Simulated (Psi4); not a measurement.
## Field calculation of PHF$_{3}$ (charge +1)

System: PHF$_{3}$, charge +1.
Method: SCS-DLPNO-MP2/DZ, RHF, in an applied electric field (Psi4 1.11).

The geometry comes from this level: GFN2-xTB.

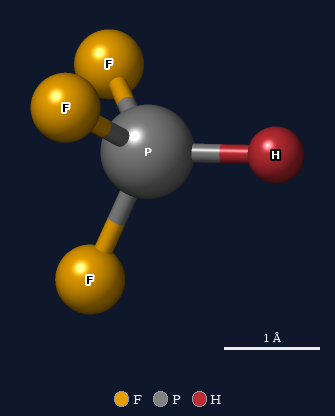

Figure 1. The structure (ball-and-stick view, seen at a tilt). Bond lengths as drawn: F–P 1.52 Å and H–P 1.37 Å.

### Input file (calc.py)
```python
import psi4

psi4.set_memory('1600 MB')
psi4.set_num_threads(1)
psi4.core.set_output_file('run.log', False)

molecule = psi4.geometry("""
1 1
F     -1.24085087    -0.10894271     2.50708075
P      0.13129817     0.15741419    -0.00980768
F      1.31175339    -2.43719868    -0.41968928
F     -2.00233490     0.24768640    -1.94084322
H      1.80011531     2.14105970    -0.13675948
units bohr
symmetry c1
no_reorient
no_com
""")

psi4.set_options({
    'basis': 'DZx',
    'scf_type': 'df',
    'freeze_core': True,
    'pno_convergence': 'tight',
    'perturb_h': True,
    'perturb_with': 'dipole',
    'perturb_dipole': [0.005, 0.0, 0.0],
})

energy_value, wavefunction = psi4.energy("scs-dlpno-mp2", return_wfn=True)
print(f'total energy {energy_value:.8f} hartree = {energy_value * 27.211386:.5f} eV')
```

Run as:
```bash
python calc.py
```

### Standard output
```
QcdbException BasisSetNotFound: BasisSet::construct: Unable to find a basis set for atom 1 for key BASIS among:
  Shell Entries: ['F']
  Basis Sets: [('DZX', 'DZX', None)]
  File Path: ., ., ./share/psi4/basis
  Input Blocks:

Traceback (most recent call last):
  [frames left out]
psi4.driver.qcdb.exceptions.BasisSetNotFound: BasisSet::construct: Unable to find a basis set for atom 1 for key BASIS among:
  Shell Entries: ['F']
  Basis Sets: [('DZX', 'DZX', None)]
  File Path: ., ., ./share/psi4/basis
  Input Blocks:
```

### Outcome

| quantity | value |
| --- | --- |
| outcome | refused by the program |
| hardware | 1 thread of Intel Xeon @ 2.90GHz (Ice Lake), 16 GiB of memory available, shared host |

### Diagnosis

Some settings of this run were drawn to be unusual or wrong (basis set to DZx (from DZ)). The program refused the input: “QcdbException BasisSetNotFound: BasisSet::construct: Unable to find a basis set for atom 1 for key BASIS among:”

Timing: the Psi4 run behind this (5 atoms in its input) lasted 0.95 s of wall time on one thread of Intel Xeon Platinum 8375C (Ice Lake). The machine was shared, so the time is rough.
